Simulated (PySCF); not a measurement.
**[SiH3]− (SMILES [SiH3-]) at SVWN5/6-31G**

What is the vertical ionisation energy of [SiH3]− at SVWN5/6-31G? 

The calculation is run with PySCF 2.14.0.

6 further runs of the same task are left out: 6 set aside as unsound or not needed.

### Step 1. The system as given

[SiH3]− has 4 atoms, charge -1, and is taken as a singlet. As SMILES, `[SiH3-]`. The coordinates come from a PBE0-D4/def2-TZVPD relaxation.

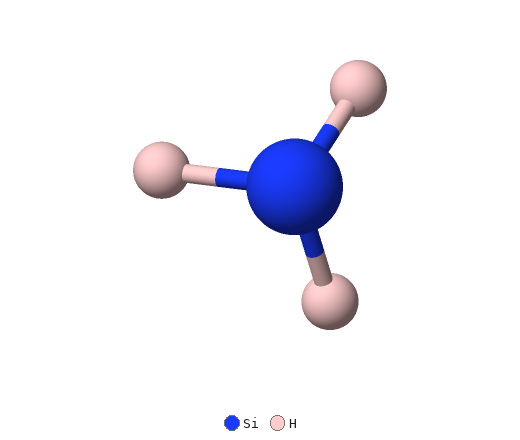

Viewed from a chosen angle; silicon blue, hydrogen pink.

### Step 2. The energy at SVWN5/6-31G

run.py

```python
from pyscf import gto, dft

mol = gto.M(
    atom='''
Si   0.539700  -0.050700  -0.300900
H    0.426600   0.622300   1.085900
H   -0.298500  -1.283700   0.106800
H   -0.667800   0.712200  -0.891800
''',
    verbose=3,
    max_memory=1860,
    basis='6-31g',
    charge=-1,
)

mf = dft.RKS(mol, xc='svwn')
mf.conv_tol = 1e-10
mf.grids.level = 5
mf.kernel()
if not mf.converged:
    mf = mf.newton().run(mf.mo_coeff, mf.mo_occ)

e_tot = mf.e_tot
print('E(%s) = %.9f' % ('SVWN5', e_tot))
```

On the command line:

```bash
$ OMP_NUM_THREADS=1 python run.py
```

Output:

```text
converged SCF energy = -290.027142758312
E(SVWN5) = -290.027142758
```

Wall time 1.4 s (1 thread of Arm Neoverse V1, shared host); peak memory 0.13 GiB.

### Step 3. Doublet neutral SiH3, same level

run.py

```python
from pyscf import gto, dft

system = gto.M(
    atom='''
Si   0.539700  -0.050700  -0.300900
H    0.426600   0.622300   1.085900
H   -0.298500  -1.283700   0.106800
H   -0.667800   0.712200  -0.891800
''',
    verbose=3,
    spin=1,
    basis='6-31g',
    max_memory=1860,
)

ks = dft.UKS(system, xc='svwn')
ks.conv_tol = 1e-10
ks.grids.level = 5
ks.kernel()
if not ks.converged:
    ks = ks.newton().run(ks.mo_coeff, ks.mo_occ)

e_tot = ks.e_tot
print('E = %.10f Eh' % e_tot)
```

On the command line:

```bash
$ OMP_NUM_THREADS=1 python run.py
```

Output:

```text
converged SCF energy = -289.965996234499  <S^2> = 0.75118597  2S+1 = 2.0011856
E = -289.9659962345 Eh
```

Wall time 1.8 s (1 thread of Arm Neoverse V1, shared host); peak memory 0.13 GiB.

### Step 4. Summary of results

Level: SVWN5/6-31G.

```
                                                              quantity          value
                                         singlet [SiH3]−: total energy  -290.02714 Eh
                                          singlet [SiH3]−: HOMO energy        1.77 eV
                                          singlet [SiH3]−: LUMO energy        6.52 eV
singlet [SiH3]−: HOMO–LUMO gap (to an unbound level, set by the basis)        4.75 eV
                                    doublet neutral SiH3: total energy  -289.96600 Eh
                                   doublet neutral SiH3: dipole moment         0.55 D
              doublet neutral SiH3: HOMO energy (highest over α and β)       -6.37 eV
               doublet neutral SiH3: LUMO energy (lowest over α and β)       -5.03 eV
                                            doublet neutral SiH3: ⟨S²⟩          0.751
                   vertical detachment energy (to the doublet neutral)       1.664 eV
```

In words: The vertical ionisation energy comes to 1.66 eV (161 kJ/mol). −ε(HOMO) before ionisation, -1.77 eV, is 3.43 eV below this ionisation energy. Mulliken charges (singlet [SiH3]−) run from -0.59 on Si1 to -0.14 on H2. The HOMO (singlet [SiH3]−) lies at positive energy, 1.77 eV, as semi-local functionals often give for anions; only total energies tell whether the electron is bound. Mulliken charges (doublet neutral SiH3) run from -0.03 on H2 to +0.09 on Si1; they depend strongly on the basis.
